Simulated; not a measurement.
```yaml
crystal:
  lattice:
    - [4.72297, 0.00000, 0.00000]
    - [0.00000, 4.72297, 0.00000]
    - [0.00000, 0.00000, 18.95500]
  atoms:
    - { symbol: Sn, position: [0.00000, 0.00000, 0.25659] }
    - { symbol: Sn, position: [0.50000, 0.50000, 0.25659] }
    - { symbol: O, position: [0.00000, 0.50000, 0.27578] }
    - { symbol: O, position: [0.50000, 0.00000, 0.23740] }
    - { symbol: Sn, position: [0.70000, 0.70000, 0.45061] }
    - { symbol: Sn, position: [0.20000, 0.20000, 0.45061] }
    - { symbol: O, position: [0.70000, 0.20000, 0.46980] }
    - { symbol: O, position: [0.20000, 0.70000, 0.43142] }
```

A point of a scan over the structure, not its minimum; not relaxed (largest force 0.4 eV/Å); PAW files of the earlier set (soft_1).

Method: DFT PBE+D3(BJ), scalar-relativistic, plane waves, PAW.

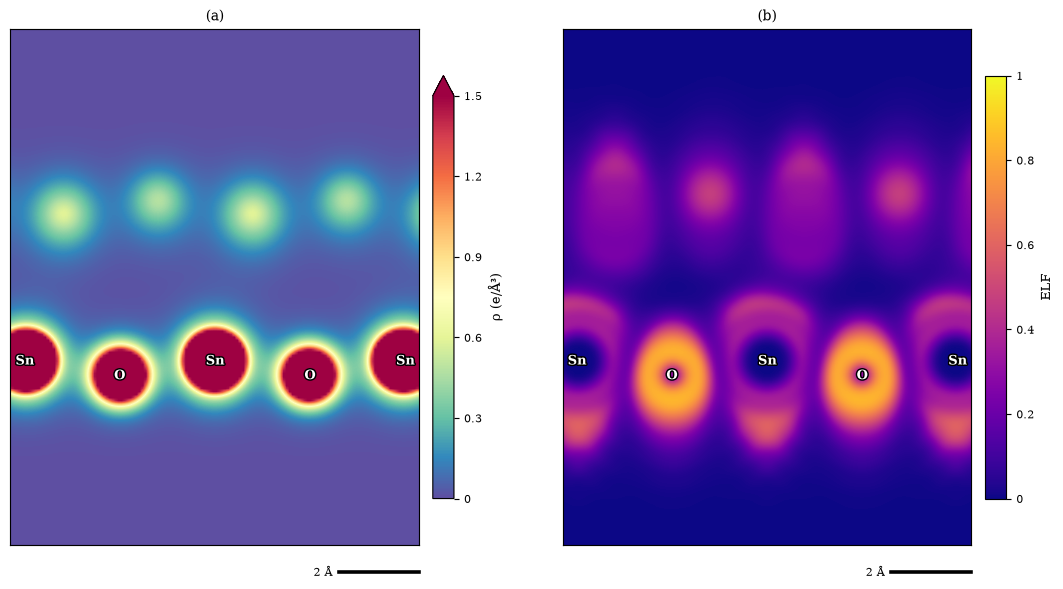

SnO (slab). (a) valence electron density; (b) electron localisation function on the (010) plane of the calculation cell, a cut from vacuum to vacuum.

The density is the valence pseudo-density of a PAW calculation; it isn't the true density close to the nuclei.

Question: What does the map show?

Answer: Atoms in the plane: Sn and O. Atoms just off the plane (Sn, 0.9 Å away and O, 0.9 Å away) can leave unmarked features too. Sn–O (2.39 Å): ρ at the midpoint is about 0.36 e/Å³; the ELF is about 0.20 at the midpoint; no localised pair shows between them. The density dies away to nearly zero in the vacuum.

Question: Does the calculation make it a metal, or give it a gap?

Answer: It is gapless in this calculation (a metal or semimetal).

Cost: the PBE+D3(BJ) single point behind this (8 atoms in its input) took 52 s on one thread of Arm Neoverse V1, with a peak memory of 0.58 GiB. Launch command: `dft run input.yaml --threads 1 --pin off --max-ram 3072MiB --backend cpu --events-out ev --progress --plain --runs-dir out`. The host was shared, so the time is rough. The program was a development build.
